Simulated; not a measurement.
## A series of single points on PtS2

System: PtS2 (slab, 3 atoms in the cell).
Method: DFT PBE+D3(BJ), scalar-relativistic, plane waves, PAW, PAW set soft_1, no spin polarisation.

The 7 runs differ only in the geometry, by a strain of the cell at fixed fractional positions. Against run 4, the strain is εxx = η and εyy = η.

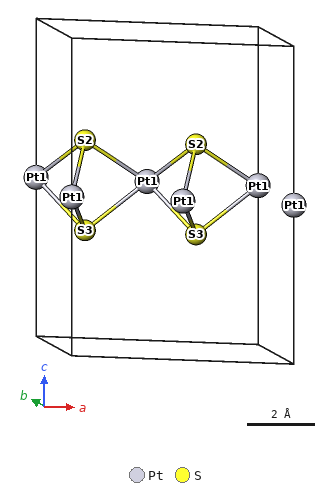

Figure 1. The structure of run 4 (ball-and-stick view of the 2 × 1 repeat of the cell, with the vacuum cut short, seen slightly off an axis; atoms are numbered from 1 in the order of the input). An atom can appear more than once, as a periodic image.

## Input of run 4
```yaml
crystal:
  lattice:
    - [3.428, 0.0, 0.0]
    - [-1.714, 2.9687350842, 0.0]
    - [0.0, 0.0, 32.0]
  atoms:
    - { symbol: Pt, position: [0.0, 0.0, 0.5] }
    - { symbol: S, position: [0.3333333333, 0.6666666667, 0.543328125] }
    - { symbol: S, position: [0.3333333333, 0.6666666667, 0.456671875] }
  periodic: [true, true, false]
basis:
  ecutwfc: 420
kpoints:
  mp_grid: { grid: [15, 15, 1] }
hamiltonian:
  xc: pbe
  pseudopotentials: { kind: paw, paw: { folder: soft_1 } }
  dispersion: d3bj
scf:
  occupations: { method: gaussian, width: 0.1 }
output:
  forces: true
  stress: true
  eigenvalues: true
```

Command:
```bash
dft run input.yaml --threads 1 --pin off --max-ram 3072MiB --backend cpu --events-out ev --progress --plain --runs-dir out
```

Lattice vectors (Å) and fractional positions of run 4:
```
   3.428000    0.000000    0.000000
  -1.714000    2.968735    0.000000
   0.000000    0.000000   32.000000
Pt  0.000000  0.000000  0.500000
S   0.333333  0.666667  0.543328
S   0.333333  0.666667  0.456672
```

Run 6 differs from it as follows:
```diff
-    - [3.428, 0.0, 0.0]
-    - [-1.714, 2.9687350842, 0.0]
+    - [3.543, 0.0, 0.0]
+    - [-1.7715, 3.0683280056, 0.0]
```

## Results, with one run withheld

| run | strain parameter η (%) | free energy per atom, from the lowest run given (meV) |
| --- | --- | --- |
| 1 | −4.9883 | 125.78 |
| 2 | −3.3256 | 59.79 |
| 3 | −1.6628 | 18.91 |
| 4 | 0.0000 | 0.00 |
| 5 | 1.6919 | 0.39 |
| 6 | 3.3547 | ? |
| 7 | 5.0175 | 48.79 |

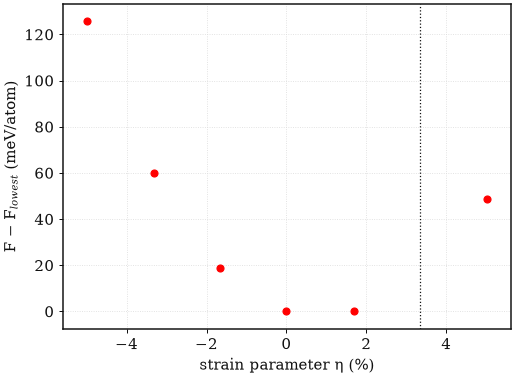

Figure 2. Free energy per atom of the runs given; the dotted line marks run 6.

Fit the runs given and predict run 6.

A cubic polynomial in the coordinate, fitted to the 6 runs given, misses them by at most 0.10 meV per atom. With x = η + 0.5446, it reads F = 3.8575 − 9.2025 x + 3.6597 x² − 0.099452 x³ (meV per atom). At run 6 it gives 17.72 meV per atom, and the run itself gives 17.46. The fit has its minimum at η = 0.7847 %.

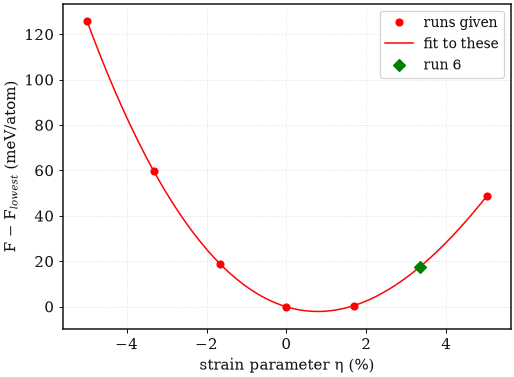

Figure 3. The fit and the withheld run.

## Output, shortened to warnings, some set-up lines, iterations and results (run 6)
```
Basis set: ecut = 420 eV, 6737 PW (Γ), exchange–correlation on 48×48×432 points (8 copies of the dense FFT grid, shifted against one another)
Symmetry: 12 space group operations
k-points: 27 of 225 (time reversal used)
Initial density: superposition of atomic densities (neutral atoms: chi_scale 0, normalization atom)
[...]
SCF iter   1: F=—  HF=-14329.935124 eV  |F-HF|=—  |Δ(HF+E_count)|=         —  Δρ=3.64e-2  dr2=6.30e0  ethr=3.10e-3  ⟨swp⟩=16.7  Hψ=5041  notcnv=0
SCF iter   2: F=—  HF=-14329.102775 eV  |F-HF|=—  |Δ(HF+E_count)|=   8.32e-1  Δρ=1.16e-2  dr2=8.57e-1  ethr=3.10e-3  ⟨swp⟩=3.4  Hψ=1397  notcnv=0
SCF iter   3: F=—  HF=-14328.995237 eV  |F-HF|=—  |Δ(HF+E_count)|=   1.08e-1  Δρ=7.52e-3  dr2=2.68e-1  ethr=2.86e-3  ⟨swp⟩=4.2  Hψ=1429  notcnv=0
SCF iter   4: F=—  HF=-14328.932022 eV  |F-HF|=—  |Δ(HF+E_count)|=   6.32e-2  Δρ=1.42e-3  dr2=1.78e-2  ethr=8.93e-4  ⟨swp⟩=3.5  Hψ=1397  notcnv=0
SCF iter   5: F=—  HF=-14328.929639 eV  |F-HF|=—  |Δ(HF+E_count)|=   2.38e-3  Δρ=3.50e-4  dr2=1.81e-4  ethr=5.92e-5  ⟨swp⟩=3.2  Hψ=1184  notcnv=0
SCF iter   6: F=—  HF=-14328.929830 eV  |F-HF|=—  |Δ(HF+E_count)|=   1.91e-4  Δρ=4.56e-5  dr2=5.91e-6  ethr=6.02e-7  ⟨swp⟩=3.6  Hψ=1231  notcnv=0
SCF iter   7: F=—  HF=-14328.929890 eV  |F-HF|=—  |Δ(HF+E_count)|=   5.97e-5  Δρ=1.15e-5  dr2=4.99e-7  ethr=1.97e-8  ⟨swp⟩=3.5  Hψ=1200  notcnv=0
SCF iter   8: F=-14328.929891 eV  HF=-14328.929891 eV  |F-HF|=1.58e-8  |Δ(HF+E_count)|=   5.60e-7  Δρ=2.65e-6  dr2=4.11e-8  ethr=3.33e-10  ⟨swp⟩=16.6  Hψ=3818  notcnv=0
SCF 1 converged in 8 iterations: F = -14328.929891 eV  dr2 = 4.11e-8
SCF converged after 8 iterations
Free energy (F): -14328.929891 eV
Harris-Foulkes:  -14328.929891 eV  (|F-HF|=1.58e-8)
Internal energy: -14328.916374 eV  (E = F + TS)
E sigma→0 (E₀):  -14328.923132 eV
Entropy (-TS):   -0.013517 eV (-4.506 meV/atom)
Fermi energy:    -5.229539 eV
--- Per-component energies (eV) ---
  E_band       = -794.502619
  E_kinetic    = 801.240029
  E_local      = -53717.168368  (includes V_loc(G=0)·N_el)
  E_nonlocal   = 272.891354
  E_hartree    = 26308.352615
  E_xc         = -406.413945
  E_vxc        = -431.845960  (∫ρ·V_xc dr)
  E_paw        = -10700.486132  (= ΣΔE_a)
  E_vpaw       = -336.353576  (= ΣTr[D̂ρ^β])
  E_aug_tail   = 0.001098  (compensation charges beyond the density's cutoff)
  E_ewald      = 23113.466229
  E_disp       = -0.799252  (pairwise vdW)
  E_smearing   = -0.013517  (= −TS)
  E_closure    = 0.000000  (closes the sum)
  Σ components = -14328.929891   (vs F -14328.929891, Δ=0.00e0)
--- Forces (eV/Å), atoms counted from 1 ---
  atom   1  Pt    -0.00000000     0.00000000     0.00000000
  atom   2  S     -0.00000000     0.00000000    -0.41686331
  atom   3  S     -0.00000000     0.00000000     0.41686331
  max |Σ_I F_I| component: 1.94e-16 eV/Å
--- 2D stress c σ (N/m, compression-positive) ---
       -3.375398      -0.000000       0.000000
        0.000000      -3.375398       0.000000
        0.000000       0.000000       0.000000
  P = ½ c Tr σ = -3.3754 N/m
```

Notes: Spin–orbit coupling is left out, which matters for Pt.

Run times: 7 timed runs behind this (PBE+D3(BJ) single point; inputs of 3 atoms) took 9.4 to 11 s of wall time each (median 10 s), on one thread of Intel Xeon 6975P-C (Granite Rapids). The hosts were shared, and the program was a development build.
